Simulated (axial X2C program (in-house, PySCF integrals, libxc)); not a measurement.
**Relativistic diatomic calculation, with input and output: LrB**

- system: LrB, single determinant with M_S = 1 and |Λ| = 0.
- method: TPSSh, spin-free X2C-1e, Lr dyall-cv3z, B dyall-v3z (cores contracted) (axial X2C program (in-house, PySCF integrals, libxc))

The input:
```
{"zs": [103, 5], "q": 0, "bas": ["dyall-cv3z", "dyall-v3z"], "levels": ["PBE0", "HF", "PBE", "TPSSh", "BLYP"], "cc": true, "r0": 2.46, "thr": -2.0, "nmax": 140}
```

The line is the task of a batch: nuclear charges, charge, bases, the levels to run, a first guess of the distance and further settings. This report covers TPSSh without spin-orbit coupling. The log is that of the reference distance 2.346 Å.

Launched within a batch (the task file carries these settings):
```bash
python <driver script> task.json out
```

Output:
```
spin-free X2C-1e  TPSSh
basis functions 257  fitting functions 1254  grid points 5081
iter        total energy     max residual
   1     -37578.862069981     2.27e-01
   2     -37578.863075066     9.94e-03
   3     -37578.859861587     2.04e-02
   4     -37578.863458765     5.80e-03
   5     -37578.863808945     2.34e-03
   6     -37578.863894790     3.65e-04
   7     -37578.863896850     1.83e-04
   8     -37578.863898344     6.41e-05
   9     -37578.863900273     5.88e-05
  10     -37578.863901076     1.86e-05
  11     -37578.863901139     8.36e-06
  12     -37578.863901147     1.86e-06
  13     -37578.863901148     6.10e-07
converged
one-electron -51046.61127803  Coulomb 13959.07951635  exact exchange -59.76452956  xc functional -547.73396269  nuclear repulsion 116.16635278
```

The points of the curve:

| R (Å) | E (hartree) | dipole (D; origin at the first atom, positive when the second is positive) | highest filled (eV) | lowest empty (eV) |
| --- | --- | --- | --- | --- |
| 2.041 | −37578.841364 | −3.02 | −4.58 | −2.81 |
| 2.135 | −37578.854020 | −3.22 | −4.69 | −2.83 |
| 2.205 | −37578.859687 | −3.36 | −4.71 | −2.85 |
| 2.276 | −37578.862811 | −3.51 | −4.59 | −2.85 |
| 2.346 | −37578.863901 | −3.67 | −4.49 | −2.85 |
| 2.428 | −37578.863196 | −3.86 | −4.37 | −2.85 |
| 2.510 | −37578.860892 | −4.05 | −4.26 | −2.83 |
| 2.616 | −37578.856304 | −4.30 | −4.14 | −2.81 |
| 2.745 | −37578.849197 | −4.62 | −4.00 | −2.77 |
| 2.933 | −37578.837643 | −5.07 | −3.81 | −2.72 |
| 3.191 | −37578.821993 | −5.65 | −3.60 | −2.63 |
| 3.519 | −37578.804915 | −6.28 | −3.39 | −2.51 |

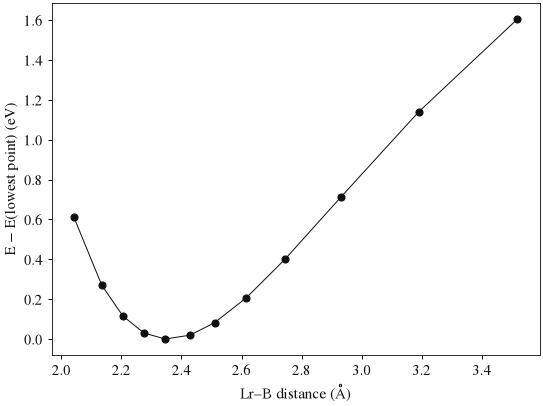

**Figure 1.** Energy at 12 bond lengths, for one set of occupations held fixed; the line joins the points. A polynomial of degree 6 through 9 points gives rₑ = 2.357 Å, ωₑ = 464.2 cm⁻¹, ωₑxₑ = 2.4 cm⁻¹ and Bₑ = 0.2873 cm⁻¹. The minimum lies 2.55 eV below Lr + B, each computed as one determinant at the same level.

Summary:

- outcome: converged
- bond length rₑ: 2.357 Å
- ωₑ: 464.2 cm⁻¹
- energy at the minimum: −37578.86392 hartree
- depth below the fragments: 2.55 eV
- largest ⟨S²⟩ along the curve: 2.31
- hardware: 2 threads of Intel Xeon @ 2.90GHz (Ice Lake), 10 GiB of memory available, shared host
- wall time: 21 s (CPU time 41 s)

Notes:

⟨S²⟩ reaches 2.31 where a pure state of this multiplicity has 2.00, so the determinant is spin-contaminated.
